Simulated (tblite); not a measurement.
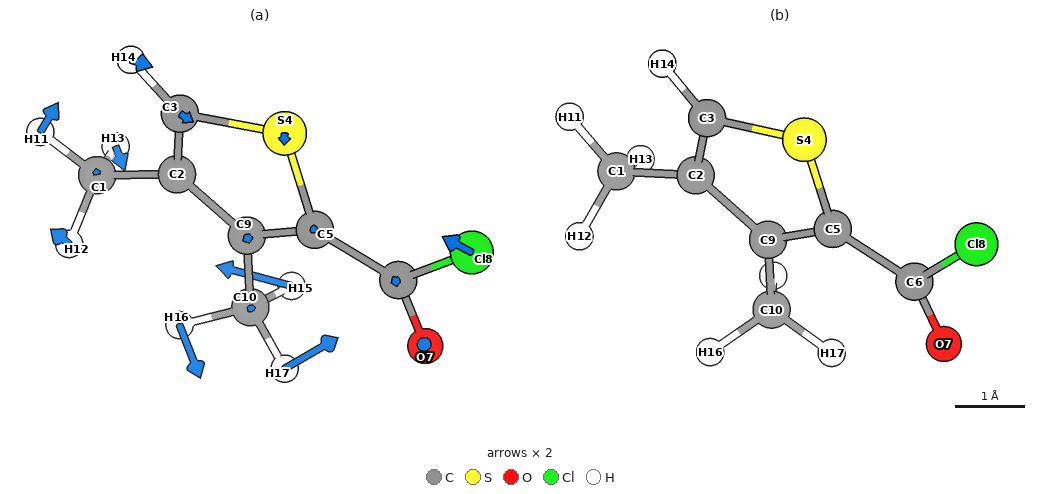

The structure of C7H7ClOS before (left) and after (right) a relaxation, at one scale. The blue arrows give the displacements, 2 times their true length.

A ball-and-stick model, seen from a free direction.

The calculation used GFN2-xTB geometry optimisation, gas phase in tblite. 

Q: Summarise the run.

A: The largest moves after the best rigid fit, 0.60 Å, are those of H15 and H17. Largest moves by element: H 0.60 Å, Cl 0.29 Å, O 0.13 Å, C 0.13 Å, S 0.10 Å. Near-neighbour distances that change, for instance: S4–Cl8 3.259 → 2.991 Å, S4–C5 1.864 → 1.738 Å, C3–S4 1.819 → 1.707 Å, C6–O7 1.266 → 1.193 Å. Among the angles between lasting bonds that change: C5–C6–Cl8 120.2° → 111.9°, C9–C10–H17 105.6° → 111.1°, C3–C2–C9 117.7° → 112.1°. Among other motions, torsion angles change about C9–C10 by about 30°. After 119 geometry steps the energy has fallen by 0.800 eV.

The GFN2-xTB geometry optimisation behind this (17 atoms in its input) took 0.93 s of wall time on one thread of Arm Neoverse V2, with a peak memory of 0.18 GiB. The host was shared with other jobs.
